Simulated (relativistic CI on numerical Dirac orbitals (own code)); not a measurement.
## Relativistic CI calculation, with input and output: Pa⁶⁸⁺

Pa⁶⁸⁺. Computed at this level: Dirac-Coulomb-Breit CI, KLI orbitals optimised for each configuration, model QED (radiative potential, 1s self-energy scaled to tabulated hydrogen-like ionisation energies) (relativistic CI on numerical Dirac orbitals, in-house).

### Key numbers

- outcome: converged
- lowest level: 3p⁶ 3d⁵ [3d₅/₂] J = 5/2
- first excited level: 3p⁶ 3d⁵ [(3d₃/₂)³ (3d₅/₂)²] J = 5/2, 1,393,980 cm⁻¹
- ionisation energy: 8034.815 eV
- levels computed: 2800
- SCF iterations: 90
- hardware: 1 CPU thread, shared host
- wall time: 1.8 s

### Remarks

Limits: only a limited list of configurations is included, so lower levels can be missing; only lines among the lowest 200 of 2800 levels are drawn, so those from 3p⁴ 3d⁷ are incomplete.

### Input file
```
atom Pa  Z=91  charge=68  electrons=23
nucleus A=231  rms_radius_fm=5.6995
hamiltonian dirac-coulomb  breit=on  qed=on  c_scale=1
orbitals kli  potential=per-configuration
slater_scale 1
correlation none
mixing on
configurations
  [Ar] 3d5
  [Ne] 3s2 3p5 3d6
  [Ne] 3s2 3p4 3d7
  [Ne] 3s 3p6 3d6
  [Ne] 3p6 3d7
  [Ne] 3s 3p5 3d7
  [Ar] 3d4 4s
  [Ar] 3d4 4p
  [Ne] 3s2 3p4 3d6 4s
  [Ne] 3s2 3p5 3d5 4s
  [Ar] 3d4 4f
  [Ar] 3d3 4s2
  [Ne] 3s 3p6 3d5 4s
end
```

The program writes its results to a structured record and prints no log; tables and figures of this report are taken from that record.

### The lowest 45 levels

| Configuration | Level | E (eV) | LS purity (%) | Landé g | Lifetime (s; – stable or not computed) |
| --- | --- | --- | --- | --- | --- |
| 3p⁶ 3d⁵ | [3d₅/₂] J = 5/2 | 0 | 28 | 1.219 | – |
| 3p⁶ 3d⁵ | [(3d₃/₂)³ (3d₅/₂)²] J = 5/2 | 172.8 | 29 | 1.306 | 1.3×10⁻⁸ |
| 3p⁶ 3d⁵ | [(3d₃/₂)³ (3d₅/₂)²] J = 7/2 | 186.9 | 29 | 1.154 | 3.0×10⁻⁸ |
| 3p⁶ 3d⁵ | [(3d₃/₂)³ (3d₅/₂)²] J = 11/2 | 187.6 | 47 | 1.081 | 9.9×10⁹ |
| 3p⁶ 3d⁵ | [(3d₃/₂)³ (3d₅/₂)²] J = 3/2 | 190.3 | 36 | 1.101 | 1.4×10⁻⁸ |
| 3p⁶ 3d⁵ | [(3d₃/₂)³ (3d₅/₂)²] J = 9/2 | 196.3 | 37 | 1.118 | 5.8×10⁻⁵ |
| 3p⁶ 3d⁵ | [(3d₃/₂)³ (3d₅/₂)²] J = 5/2 | 202.2 | 41 | 1.113 | 1.6×10⁻⁶ |
| 3p⁶ 3d⁵ | [(3d₃/₂)³ (3d₅/₂)²] J = 7/2 | 207.6 | 39 | 1.052 | 4.6×10⁻⁷ |
| 3p⁶ 3d⁵ | [(3d₃/₂)³ (3d₅/₂)²] J = 1/2 | 209.7 | 37 | 1.703 | 9.5×10⁻⁶ |
| 3p⁶ 3d⁵ | [(3d₃/₂)³ (3d₅/₂)²] J = 3/2 | 233.7 | 67 | 0.805 | 2.9×10⁻⁷ |
| 3p⁶ 3d⁵ | [(3d₃/₂)² (3d₅/₂)³] J = 5/2 | 358.1 | 40 | 1.328 | 7.0×10⁻⁹ |
| 3p⁶ 3d⁵ | [(3d₃/₂)² (3d₅/₂)³] J = 11/2 | 369.3 | 51 | 1.084 | 1.8×10⁻⁸ |
| 3p⁶ 3d⁵ | [(3d₃/₂)² (3d₅/₂)³] J = 7/2 | 370.0 | 52 | 1.201 | 1.2×10⁻⁸ |
| 3p⁶ 3d⁵ | [(3d₃/₂)² (3d₅/₂)³] J = 9/2 | 372.3 | 66 | 1.133 | 1.8×10⁻⁸ |
| 3p⁶ 3d⁵ | ²I₁₃/₂ | 375.1 | 100 | 1.058 | 9.6×10⁻⁸ |
| 3p⁶ 3d⁵ | [(3d₃/₂)² (3d₅/₂)³] J = 1/2 | 380.9 | 79 | 0.395 | 9.5×10⁻⁹ |
| 3p⁶ 3d⁵ | [(3d₃/₂)² (3d₅/₂)³] J = 3/2 | 381.7 | 54 | 1.146 | 7.7×10⁻⁹ |
| 3p⁶ 3d⁵ | [(3d₃/₂)² (3d₅/₂)³] J = 5/2 | 382.7 | 42 | 1.017 | 1.3×10⁻⁸ |
| 3p⁶ 3d⁵ | [(3d₃/₂)² (3d₅/₂)³] J = 9/2 | 389.0 | 54 | 1.087 | 1.3×10⁻⁸ |
| 3p⁶ 3d⁵ | [(3d₃/₂)² (3d₅/₂)³] J = 7/2 | 392.3 | 61 | 0.971 | 3.8×10⁻⁸ |
| 3p⁶ 3d⁵ | [(3d₃/₂)² (3d₅/₂)³] J = 3/2 | 395.5 | 81 | 0.856 | 2.9×10⁻⁸ |
| 3p⁶ 3d⁵ | [(3d₃/₂)² (3d₅/₂)³] J = 5/2 | 396.2 | 66 | 1.042 | 1.1×10⁻⁸ |
| 3p⁶ 3d⁵ | [(3d₃/₂)² (3d₅/₂)³] J = 7/2 | 404.2 | 49 | 1.017 | 2.4×10⁻⁸ |
| 3p⁶ 3d⁵ | [(3d₃/₂)² (3d₅/₂)³] J = 1/2 | 404.8 | 51 | 1.726 | 1.6×10⁻⁸ |
| 3p⁶ 3d⁵ | [(3d₃/₂)² (3d₅/₂)³] J = 9/2 | 416.3 | 82 | 1.098 | 4.3×10⁻⁸ |
| 3p⁶ 3d⁵ | [(3d₃/₂)² (3d₅/₂)³] J = 3/2 | 437.3 | 74 | 1.167 | 4.2×10⁻⁸ |
| 3p⁶ 3d⁵ | [(3d₃/₂)² (3d₅/₂)³] J = 5/2 | 443.4 | 83 | 1.165 | 2.9×10⁻⁸ |
| 3p⁶ 3d⁵ | [3d₃/₂ (3d₅/₂)⁴] J = 5/2 | 557.7 | 32 | 1.253 | 5.1×10⁻⁹ |
| 3p⁶ 3d⁵ | [3d₃/₂ (3d₅/₂)⁴] J = 7/2 | 570.0 | 28 | 1.165 | 7.3×10⁻⁹ |
| 3p⁶ 3d⁵ | [3d₃/₂ (3d₅/₂)⁴] J = 11/2 | 570.8 | 52 | 1.065 | 9.7×10⁻⁹ |
| 3p⁶ 3d⁵ | [3d₃/₂ (3d₅/₂)⁴] J = 3/2 | 574.3 | 33 | 1.016 | 5.9×10⁻⁹ |
| 3p⁶ 3d⁵ | [3d₃/₂ (3d₅/₂)⁴] J = 9/2 | 580.6 | 47 | 1.108 | 1.0×10⁻⁸ |
| 3p⁶ 3d⁵ | [3d₃/₂ (3d₅/₂)⁴] J = 5/2 | 587.1 | 54 | 1.101 | 9.6×10⁻⁹ |
| 3p⁶ 3d⁵ | [3d₃/₂ (3d₅/₂)⁴] J = 7/2 | 591.9 | 46 | 1.021 | 1.0×10⁻⁸ |
| 3p⁵ 3d⁶ | [(3p₃/₂)³ (3d₅/₂)²] J = 11/2 | 592.0 | 44 | 1.247 | 2.5×10⁻¹¹ |
| 3p⁶ 3d⁵ | [3d₃/₂ (3d₅/₂)⁴] J = 1/2 | 600.0 | 40 | 1.438 | 1.0×10⁻⁸ |
| 3p⁵ 3d⁶ | [(3p₃/₂)³ (3d₅/₂)²] J = 5/2 | 602.9 | 32 | 1.232 | 2.1×10⁻¹¹ |
| 3p⁵ 3d⁶ | [(3p₃/₂)³ (3d₅/₂)²] J = 9/2 | 605.1 | 39 | 1.231 | 2.4×10⁻¹¹ |
| 3p⁵ 3d⁶ | [(3p₃/₂)³ (3d₅/₂)²] J = 7/2 | 610.6 | 39 | 1.263 | 2.6×10⁻¹² |
| 3p⁵ 3d⁶ | [(3p₃/₂)³ (3d₅/₂)²] J = 1/2 | 618.9 | 42 | 1.106 | 2.4×10⁻¹¹ |
| 3p⁶ 3d⁵ | [3d₃/₂ (3d₅/₂)⁴] J = 3/2 | 622.4 | 73 | 0.839 | 8.7×10⁻⁹ |
| 3p⁵ 3d⁶ | [(3p₃/₂)³ (3d₅/₂)²] J = 7/2 | 638.3 | 30 | 1.191 | 7.4×10⁻¹³ |
| 3p⁵ 3d⁶ | [(3p₃/₂)³ (3d₅/₂)²] J = 3/2 | 647.3 | 37 | 1.310 | 1.3×10⁻¹¹ |
| 3p⁵ 3d⁶ | [(3p₃/₂)³ (3d₅/₂)²] J = 5/2 | 665.1 | 28 | 1.190 | 2.3×10⁻¹³ |
| 3p⁵ 3d⁶ | [(3p₃/₂)³ (3d₅/₂)²] J = 3/2 | 666.4 | 26 | 1.333 | 2.6×10⁻¹³ |

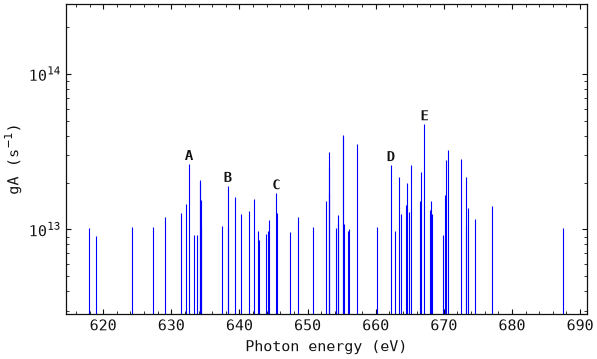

Figure 1. The stronger electric dipole lines (weighted rates gA) for Pa⁶⁸⁺ (protactinium, Z = 91). A: 3p⁵ 3d⁶ [(3p₃/₂)³ (3d₃/₂)² (3d₅/₂)⁴] J = 13/2 → 3p⁶ 3d⁵ ²I₁₃/₂, 632.6 eV, gA = 2.6×10¹³ s⁻¹; B: 3p⁵ 3d⁶ [(3p₃/₂)³ (3d₃/₂)² (3d₅/₂)⁴] J = 9/2 → 3p⁶ 3d⁵ [(3d₃/₂)² (3d₅/₂)³] J = 9/2, 638.3 eV, gA = 1.9×10¹³ s⁻¹; C: 3p⁵ 3d⁶ [(3p₃/₂)³ (3d₃/₂)³ (3d₅/₂)³] J = 9/2 → 3p⁶ 3d⁵ [(3d₃/₂)³ (3d₅/₂)²] J = 9/2, 645.4 eV, gA = 1.7×10¹³ s⁻¹; D: 3p⁵ 3d⁶ [(3p₃/₂)³ (3d₃/₂)² (3d₅/₂)⁴] J = 7/2 → 3p⁶ 3d⁵ [(3d₃/₂)² (3d₅/₂)³] J = 9/2, 662.2 eV, gA = 2.6×10¹³ s⁻¹; E: 3p⁵ 3d⁶ [(3p₃/₂)³ (3d₃/₂)² (3d₅/₂)⁴] J = 11/2 → 3p⁶ 3d⁵ ²I₁₃/₂, 667.2 eV, gA = 4.7×10¹³ s⁻¹. The strongest, E, lies in the soft X-ray region.
